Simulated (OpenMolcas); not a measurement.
## Single-point calculation, with input and output: SiCl3O (part 1 of 3)

The run: single-point calculation of SiCl3O, multiplicity 2, SMILES [O][Si](Cl)(Cl)Cl. Method and program: CASSCF/ANO-RCC-VDZP, DKH2 (OpenMolcas 26.06).

The geometry comes from this level: PBE0-D4/def2-TZVP.

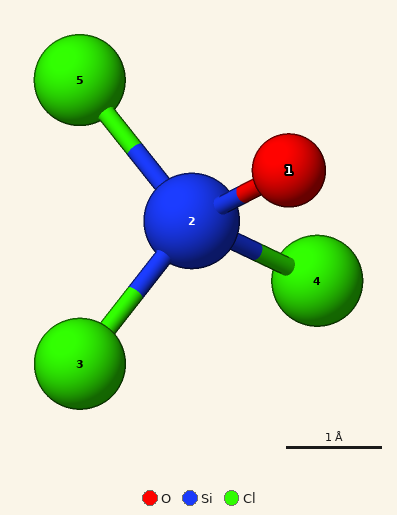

The input geometry (ball-and-stick view, seen at a tilt; atoms are numbered from 1 in the order of the input). Bond lengths as drawn: Cl–Si 2.02 Å and O–Si 1.65 Å.

Input
```
* Cl3OSi CASSCF
>>> EXPORT MOLCAS_PRINT=2

&GATEWAY
  COORD = input.xyz
  BASIS = ANO-RCC-MB
  GROUP = NoSym

&SEWARD

&RASSCF
  FILEORB = $CurrDir/step1.RasOrb
  ALTER = 1
  1 23 36
  SPIN = 2
  NACTEL = 3 0 0
  INACTIVE = 35
  RAS2 = 3
  ORBLISTING = Nothing
>>> COPY $Project.RunFile RUNFIL1
>>> COPY $Project.RasOrb INPORB

&GATEWAY
  COORD = input.xyz
  BASIS = ANO-RCC-VDZP
  GROUP = NoSym
  RICD

&SEWARD
>>> COPY $Project.RunFile RUNFIL2

&EXPBAS

&RASSCF
  FILEORB = $Project.ExpOrb
  SPIN = 2
  NACTEL = 3 0 0
  INACTIVE = 35
  RAS2 = 3
  ORBLISTING = Nothing
  ORBAPPEAR = Compact
```

File input.xyz
```
5

O      0.815000    -1.070800     1.039300
Si     0.038600    -0.018800     0.041000
Cl    -1.536500     0.855600     0.950500
Cl    -0.542800    -1.265500    -1.438700
Cl     1.275600     1.425900    -0.633600
```

Machine: 1 thread of AMD EPYC (Zen 3), 192 GiB of memory available, shared host.

Launch command:
```bash
export MOLCAS_MEM=1860
pymolcas step2.inp > step2.log
```

What the program printed
```
--- Start Module: gateway ---

                                              &GATEWAY

                       available to each process: 1.9 GB of memory, 1 thread

++    Symmetry information:
      ---------------------

                    Character Table for C1

                             E
                    a        1  x, y, xy, Rz, z, xz, Ry, yz, Rx, I
--

++    Basis set information:
      ----------------------

      Basis set label: O.ANO-RCC...2S1P.

      Electronic valence basis set:
      ------------------
      Associated Effective Charge   8.000000 au
      Associated Actual Charge      8.000000 au
      Nuclear Model: Point charge

      Shell  nPrim  nBasis  Cartesian Spherical Contaminant
         s      14       2        X
         p       9       1        X

      Basis set label: SI.ANO-RCC...3S2P.

      Electronic valence basis set:
      ------------------
      Associated Effective Charge  14.000000 au
      Associated Actual Charge     14.000000 au
      Nuclear Model: Point charge

      Shell  nPrim  nBasis  Cartesian Spherical Contaminant
         s      17       3        X
         p      12       2        X

      Basis set label: CL.ANO-RCC...3S2P.

      Electronic valence basis set:
      ------------------
      Associated Effective Charge  17.000000 au
      Associated Actual Charge     17.000000 au
      Nuclear Model: Point charge

      Shell  nPrim  nBasis  Cartesian Spherical Contaminant
         s      17       3        X
         p      12       2        X
--

++    Molecular structure info:
      -------------------------

                    ************************************************
                    **** Cartesian Coordinates / bohr, angstrom ****
                    ************************************************

     Center  Label                x              y              z                     x              y              z
        1      O1               1.540127      -2.023519       1.963992              0.815000      -1.070800       1.039300
        2      SI2              0.072943      -0.035527       0.077479              0.038600      -0.018800       0.041000
        3      CL3             -2.903564       1.616850       1.796185             -1.536500       0.855600       0.950500
        4      CL4             -1.025743      -2.391448      -2.718749             -0.542800      -1.265500      -1.438700
        5      CL5              2.410535       2.694560      -1.197330              1.275600       1.425900      -0.633600

                    ***************************************
                    *    InterNuclear Distances / bohr    *
                    ***************************************

               1 O1            2 SI2           3 CL3           4 CL4           5 CL5
    1 O1       0.000000
    2 SI2      3.108645        0.000000
    3 CL3      5.746898        3.813646        0.000000
    4 CL4      5.352301        3.817901        6.322760        0.000000
    5 CL5      5.745593        3.813509        6.193726        6.323781        0.000000

                    *******************************************
                    *    InterNuclear Distances / angstrom    *
                    *******************************************

               1 O1            2 SI2           3 CL3           4 CL4           5 CL5
    1 O1       0.000000
    2 SI2      1.645024        0.000000
    3 CL3      3.041127        2.018095        0.000000
    4 CL4      2.832316        2.020346        3.345860        0.000000
    5 CL5      3.040437        2.018022        3.277579        3.346401        0.000000
--

            Nuclear Potential Energy            433.99707229 au

--- Stop Module: gateway /rc=_RC_ALL_IS_WELL_ ---

--- Start Module: seward ---

                                              &SEWARD

                       available to each process: 1.9 GB of memory, 1 thread

               SEWARD will generate:
                  Multipole Moment integrals up to order  2
                  Kinetic Energy integrals
                  Nuclear Attraction integrals (point charge)
                  One-Electron Hamiltonian integrals
                  Velocity integrals
                  Relativistic Douglas-Kroll-Hess integrals:
                    - Parametrization         : EXP
                    - DKH order of Hamiltonian: 2
                    - DKH order of Properties : 0
                         - multipole moment operators
                         - electric potential operators
                         - contact operators
                  Orbital angular momentum around ( -0.1776   0.2269  -0.2724 )
                  Velocity quadrupole around ( -0.1776   0.2269  -0.2724 )
                  Atomic mean-field integrals
                  Two-Electron Repulsion integrals

                   Integrals are discarded if absolute value <: 1.00E-14
                   Integral cutoff threshold is set to       <: 1.00E-16

            Nuclear Potential Energy            433.99707229 au

      Basis set specifications :
      Symmetry species         a
      Basis functions           41

--- Stop Module: seward /rc=_RC_ALL_IS_WELL_ ---
--- Module seward spent 5 seconds ---

--- Start Module: rasscf ---

                                              &RASSCF

                       available to each process: 1.9 GB of memory, 1 thread

      Header of the ONEINT file:
      --------------------------

      OrdInt status: non-squared

      Cartesian coordinates in angstrom:
      -----------------------------------------------------
      No.  Label        X            Y            Z
      -----------------------------------------------------
       1   O1         0.81500000  -1.07080000   1.03930000
       2   SI2        0.03860000  -0.01880000   0.04100000
       3   CL3       -1.53650000   0.85560000   0.95050000
       4   CL4       -0.54280000  -1.26550000  -1.43870000
       5   CL5        1.27560000   1.42590000  -0.63360000
      -----------------------------------------------------
      Nuclear repulsion energy =  433.99707229

++    Wave function specifications:
      -----------------------------

      Number of closed shell electrons          70
      Number of electrons in active shells       3
      Max number of holes in RAS1 space          0
      Max nr of electrons in RAS3 space          0
      Number of inactive orbitals               35
      Number of active orbitals                  3
      Number of secondary orbitals               3
      Spin quantum number                      0.5
      State symmetry                             1
--

++    Orbital specifications:
      -----------------------

      Symmetry species                           1
                                                 a
      Frozen orbitals                            0
      Inactive orbitals                         35
      Active orbitals                            3
      RAS1 orbitals                              0
      RAS2 orbitals                              3
      RAS3 orbitals                              0
      Secondary orbitals                         3
      Deleted orbitals                           0
      Number of basis functions                 41
--

++    CI expansion specifications:
      ----------------------------

      Number of CSFs                             8
      Number of determinants                     9
      Number of root(s) required                 1
      Root chosen for geometry opt.              1
      CI root used                               1

      highest root included in the CI            1
      max. size of the explicit Hamiltonian      8
--

++    Optimization specifications:
      ----------------------------

      RASSCF algorithm: Conventional
      Maximum number of macro iterations       200
      Maximum number of SX iterations          100
      Threshold for RASSCF energy            1.000E-08
      Threshold for max MO rotation          1.000E-01
      Threshold for max BLB element          1.000E-04
      Level shift parameter                  5.000E-01
      Make Quasi-Newton update
--

      The MO-coefficients are taken from the file:
      step1.RasOrb
      Title: RASSCF canonical orbitals for CASPT2

      Total molecular charge    0.00

      Molecular orbitals exchanged:
        In symmetry  1 :  23  36

      ************************************************************************************************************************
      *                                            Wave function control section                                             *
      ************************************************************************************************************************

                                         RASSCF iterations: Energy and convergence statistics
                                         ----------------------------------------------------
```

Run time: the OpenMolcas run behind this (5 atoms in its input) needed 33 s of wall time on one thread of AMD EPYC 7R43 (Zen 3). The machine was shared, so the time is rough.
